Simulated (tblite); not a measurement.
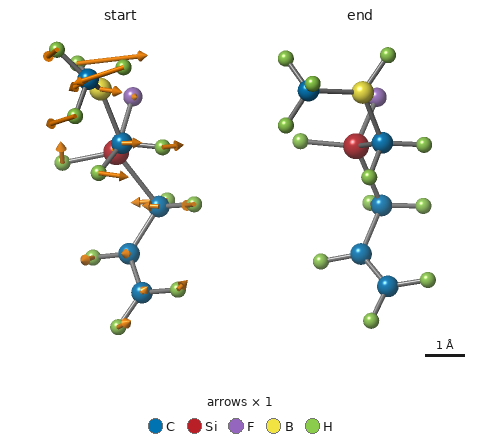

The structure of C5H12BFSi before (left) and after (right) a relaxation, at one scale. The orange arrows give the displacements, at their true length.

Style: ball-and-stick. Shown from a free direction.

Method: GFN2-xTB geometry optimisation, gas phase (tblite). 

> What changed between the two?

After 217 geometry steps the energy has fallen by 0.720 eV. An H atom moves most after the best rigid fit: 2.15 Å. Largest moves by element: H 2.15 Å, C 0.77 Å, B 0.69 Å, Si 0.25 Å, F 0.16 Å. Some distances before and after: F–Si 1.688 → 1.623 Å, C–H 1.117 → 1.090 Å, C–Si 1.876 → 1.903 Å, C–H 1.104 → 1.078 Å. Among the angles between lasting bonds that change: C–Si–H 108.0° → 115.1°, B–C–H 107.4° → 114.3°, C–C–Si 106.4° → 112.2°. Among other motions, groups turn about B–C by about 90°, C–Si by about 20°. Cost: 12 s on 1 thread of Intel(R) Xeon(R) Processor @ 2.50GHz, with other jobs on the host.
